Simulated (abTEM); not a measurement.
# Rocking curve of the 001 reflection of NbB₂

NbB₂ (space group P6/mmm, No. 191), a = 3.100 Å and c = 3.339 Å. A beam of 200 keV electrons is tilted in steps through the Bragg condition of 001 (1.0 on the axis, a tilt of 3.76 mrad), in a multislice simulation (abTEM) with the atoms at rest. It is also turned 55 mrad off the zone axis [210], so that at the Bragg condition 71 % or more of the intensity stays in the row of reflections through the direct beam and 001.

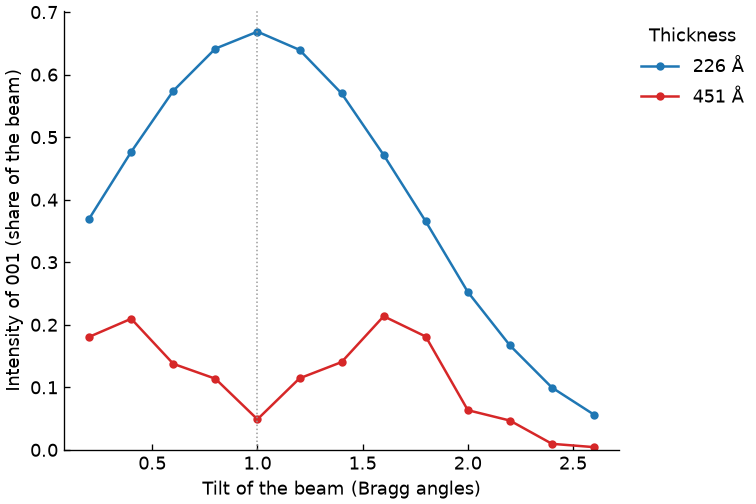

Behind 226 Å the curve is a single broad hump of 67 %. Behind 451 Å only 4.9 % is left at the Bragg condition itself, though thinner crystals give up to 67 % there: with growing thickness intensity swings back into the direct beam.

The run (abTEM, rocking curves, NbB2) took 45 s on 1 thread of Arm Neoverse N1, shared host.
